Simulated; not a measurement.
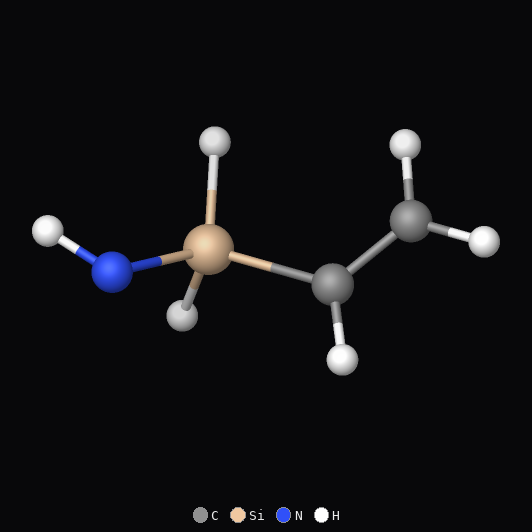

Starting geometry of the run.

The calculation was set up as follows.

```yaml
crystal:
  periodic: [false, false, false]
  atoms:
    - {symbol: C, position_ang: [-0.070070, 1.804489, 0.410274]}
    - {symbol: C, position_ang: [0.624702, 0.730556, 0.045407]}
    - {symbol: Si, position_ang: [-0.195927, -0.853583, -0.452112]}
    - {symbol: N, position_ang: [0.468496, -2.181290, 0.474628]}
    - {symbol: H, position_ang: [-1.156450, 1.796558, 0.443508]}
    - {symbol: H, position_ang: [0.408723, 2.738131, 0.692463]}
    - {symbol: H, position_ang: [1.711687, 0.790378, 0.036556]}
    - {symbol: H, position_ang: [-1.671356, -0.679242, -0.307312]}
    - {symbol: H, position_ang: [0.112233, -1.203608, -1.872152]}
    - {symbol: H, position_ang: [-0.148938, -2.993590, 0.531640]}
basis:
  gaussian: {orbitals: "6-31G*"}
magnetization: {spin_polarized: true, initial_magnetization: 1}
hamiltonian: {xc: {name: BLYP}}
md: {timestep: 1 fs, n_steps: 30, ensemble: nvt_langevin, temperature: 1000, initial_velocities: maxwell_boltzmann, friction: 0.01, seed: 229}
```

It was started with:

```sh
dft run in.yaml --threads 4 --pin off --events-out ev --progress --plain --max-ram 10444MiB
```

What the program printed (its end):

```
mean field -11534.00761620 eV, -423.8669618640 hartree, gradient 2.7e-5 eV, S^2 0.752820; 4 other end points of the search recorded, 0 dependent functions left out
the calculation of the forces begins
reference -11534.00791937 eV, -423.8669730054 hartree; 20, 19 occupied and 56, 57 virtual orbitals, 980 factors
md step    30: t =    30.00 fs  T =   499.3 K  F+E_penalty+E_count = -11534.00761620 eV  E_kin = 0.645348 eV  (69 SCF iters)
Total energy: -11534.00791937 eV, -423.8669730054 hartree
Atom 0 at    -0.287441     1.826080     0.492483 Å, force    -0.527096    -0.691175    -0.188260 eV/Å
Atom 1 at     0.654201     0.941689     0.059411 Å, force    -0.928823    -0.988973     0.945633 eV/Å
Atom 2 at     0.043115    -0.843540    -0.425896 Å, force    -0.210767     0.736496    -0.486021 eV/Å
Atom 3 at     0.442032    -2.422089     0.213369 Å, force     2.462572     2.431582     1.029069 eV/Å
Atom 4 at    -1.416559     1.571080     0.425759 Å, force     1.701228     0.698049     0.348365 eV/Å
Atom 5 at     0.094556     2.771521     0.935683 Å, force    -0.798171    -0.118955    -0.371668 eV/Å
Atom 6 at     1.672517     1.262168     0.212266 Å, force     0.744762    -0.060580    -0.181682 eV/Å
Atom 7 at    -1.371207    -0.666969    -0.002131 Å, force    -0.554065     0.034177    -0.352341 eV/Å
Atom 8 at     0.359233    -0.931022    -1.898327 Å, force    -0.243357    -0.157301    -0.094659 eV/Å
Atom 9 at    -0.110250    -3.212300     0.063384 Å, force    -1.646283    -1.883320    -0.648436 eV/Å
Dipole moment:    -0.157417     0.077554    -0.048756 e Å
```

The calculation finished and met its thresholds.

Time and hardware: a run of the calculation behind this (10 atoms in its input) took 34 s of wall time on 4 threads of Arm Neoverse V1. The host was shared, so the time is rough. The program was a development build.
